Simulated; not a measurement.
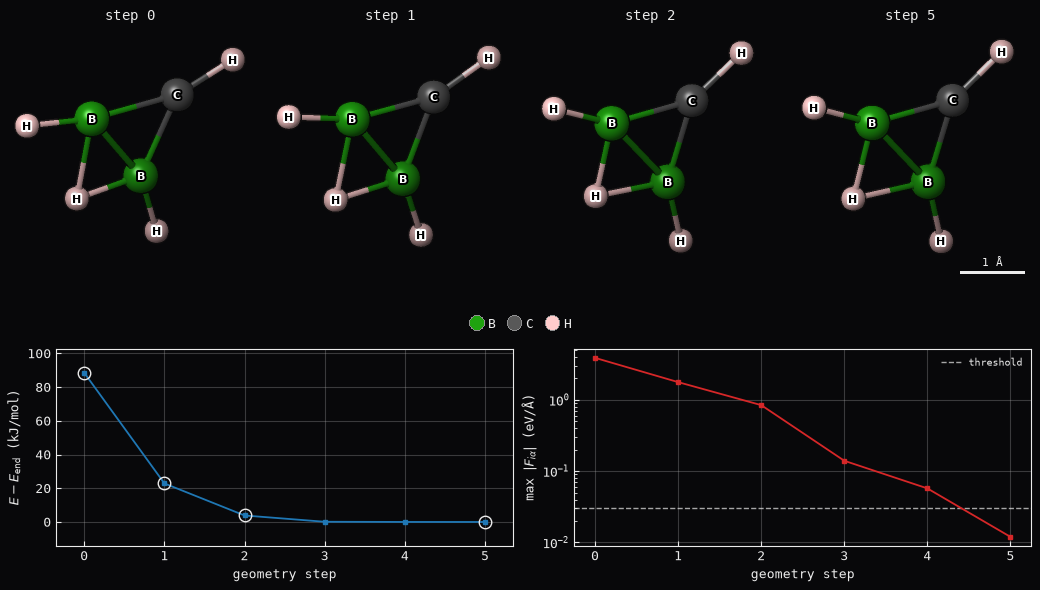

Frames of a relaxation of CH4B2, marked on the history of the run. Style: ball-and-stick. Shown at a tilt.

Method: RKS PBE-D4/def2-SVP.

Input
```yaml
crystal:
  periodic: [false, false, false]
  atoms:
    - {symbol: B, position_ang: [0.099782, -0.370957, 0.593397]}
    - {symbol: B, position_ang: [0.254768, 0.709444, -0.572022]}
    - {symbol: C, position_ang: [-0.822837, -0.393731, -0.540164]}
    - {symbol: H, position_ang: [-1.647668, -0.987539, -0.841239]}
    - {symbol: H, position_ang: [0.996440, 1.614459, -0.774950]}
    - {symbol: H, position_ang: [0.931014, 0.421070, 0.658560]}
    - {symbol: H, position_ang: [0.295170, -0.955427, 1.564333]}
basis:
  gaussian: {orbitals: def2-SVP}
hamiltonian: {xc: pbe, dispersion: d4}
relax: {f_tol: 0.03, max_steps: 250}
```

Launched with:
```bash
dft run in.yaml --threads 2 --pin off --events-out ev --progress --plain --max-ram 4352MiB
```

Question: Describe the path.

Answer: After 5 geometry steps the energy has fallen by 88.5 kJ/mol. The largest force component goes from 3.9 to 0.012 eV/Å. H5 moves most after the best rigid fit: 0.32 Å. Largest moves by element: H 0.32 Å, B 0.20 Å, C 0.11 Å. Some distances before and after: B1–H6 1.150 → 1.351 Å, B1–B2 1.597 → 1.728 Å, B2–C3 1.542 → 1.450 Å, B2–H6 1.433 → 1.351 Å. Bond angles that change, for instance: B1–B2–H5 134.5° → 155.6°, C3–B2–H5 170.0° → 150.9°, C3–B1–H6 120.7° → 103.7°. Cost: 4.8 s on 2 threads of Intel Xeon Platinum 8488C, on a shared host. From step 0 to 1: H5 moves most (0.16 Å), energy −65.7 kJ/mol. From step 1 to 2: H4 moves most (0.19 Å), energy −19.0 kJ/mol. From step 2 to 5: H6 moves most (0.06 Å), energy −3.85 kJ/mol.

| step | E − E(0), kJ/mol | largest force component, eV/Å |
| --- | --- | --- |
| 0 | 0.00 | 3.8807 |
| 1 | -65.65 | 1.7729 |
| 2 | -84.67 | 0.8433 |
| 3 | -88.41 | 0.1398 |
| 4 | -88.51 | 0.0573 |
| 5 | -88.52 | 0.0120 |
